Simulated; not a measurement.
# CH$_{6}$NOPSi (SMILES C=N[SiH](O)P): what the fields show

Input file:

```
crystal:
  periodic: [false, false, false]
  atoms:
    - { symbol: C, position_ang: [1.596, 0.8033, 0.9193] }
    - { symbol: "N", position_ang: [0.43, 0.2605, 0.8587] }
    - { symbol: Si, position_ang: [-0.1377, -0.1476, -0.723] }
    - { symbol: O, position_ang: [0.4018, -1.6875, -0.9553] }
    - { symbol: P, position_ang: [-2.3244, -0.165, -0.6457] }
    - { symbol: H, position_ang: [2.2479, 1.02, 0.0518] }
    - { symbol: H, position_ang: [2.0043, 1.0841, 1.9048] }
    - { symbol: H, position_ang: [0.4189, 0.7795, -1.7295] }
    - { symbol: H, position_ang: [0.295, -2.2526, -0.1754] }
    - { symbol: H, position_ang: [-2.4865, 1.1299, -0.1036] }
    - { symbol: H, position_ang: [-2.4454, -0.8247, 0.598] }
basis:
  gaussian:
    orbitals: def2-SVPD
hamiltonian:
  xc: b3lyp
output:
  orbitals: {}
```

Run with:

```sh
python ch6nopsi.py
```

The calculation used SCF B3LYP, Gaussian basis.

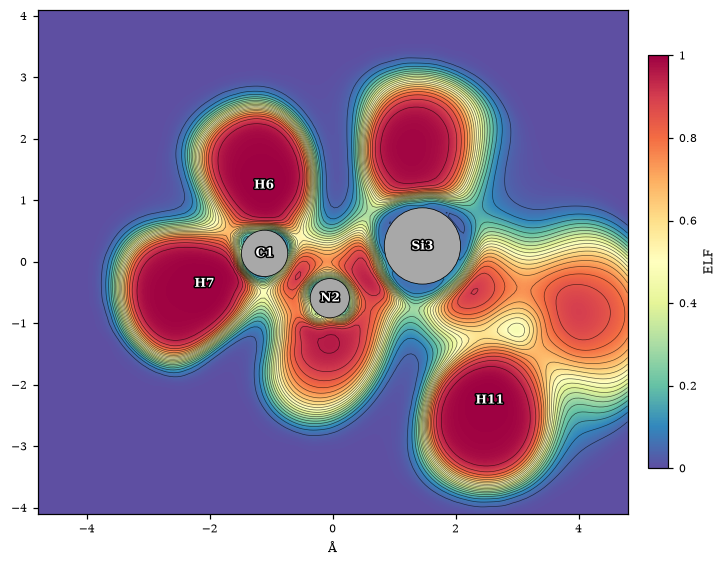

Figure 1. ELF on the plane of atoms N2, C1 and H6. Grey discs cover the atomic cores.

Read the bonding off the picture.

- Atoms in the plane: C, N, Si and H.
- C–N (1.29 Å): the ELF peaks at about 0.90 between the atoms: a covalent bond.
- Si–N (1.73 Å): the ELF peaks at about 0.95 between the atoms (a polar covalent bond).
- C–H (1.10 Å): the ELF climbs to about 1 towards the hydrogen, as it does in any bond to H: a covalent bond by its length.
- The ELF also peaks beside N2 and P5, away from the bonds: lone-pair regions.

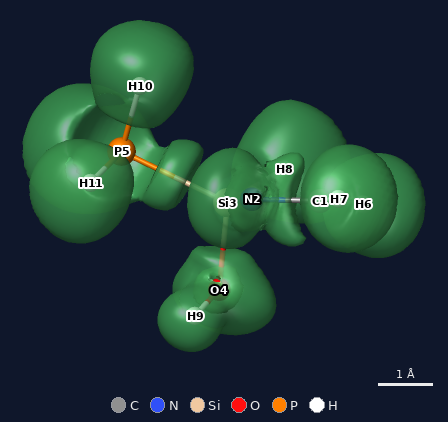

Figure 2. Isosurface of the ELF at 0.75 (green), seen at a tilt. Core shells and regions of very low density are left out.

Identify the bonds, lone pairs and shells in this picture.

At this value the surface marks out three regions around hydrogen nuclei, one region on N in which the atom's valence shell and bonds are merged, one joined region spread over several atoms (H, O), in which their bonds and any lone pairs are merged and one joined region spread over several atoms (H, P), in which their bonds and any lone pairs are merged.


 Si–O (1.65 Å): the ELF peaks at about 0.90 between the atoms (a shared but strongly polarised pair).

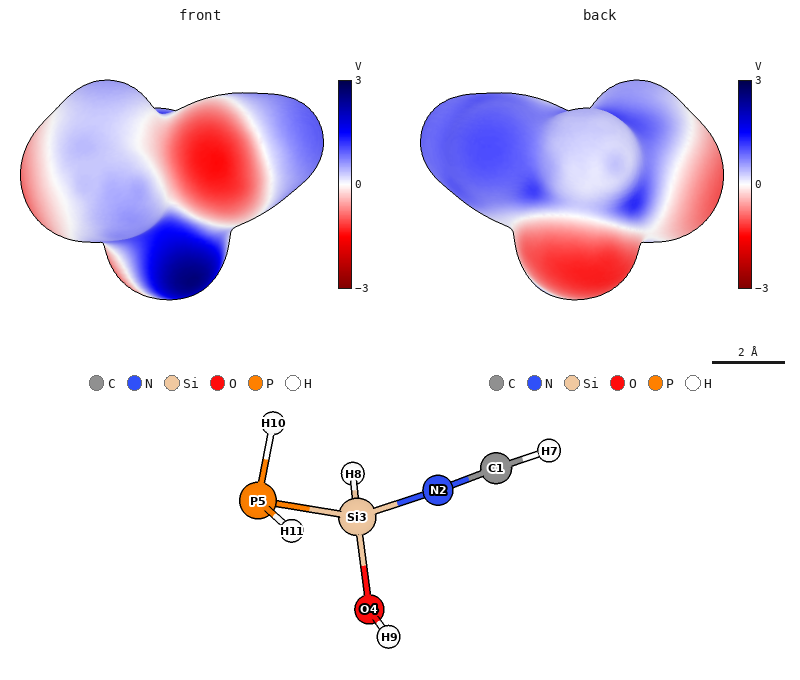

Figure 3. The molecular electrostatic potential painted on the density surface at 0.002 e/bohr³, seen from the front and from behind; the colour scale runs from red (negative) to blue (positive). The bare structure is drawn below in the same view.

Describe the electrostatic potential map.

The most negative region (about −1.4 V) lies over N2, the most positive (about +2.5 V) over H9. N2 is a likely acceptor of a hydrogen bond.

Run time: the run behind this (11 atoms in its input) took 7.9 s of wall time on one thread of Arm Neoverse V1. The host was shared with other jobs. The program was a development build.
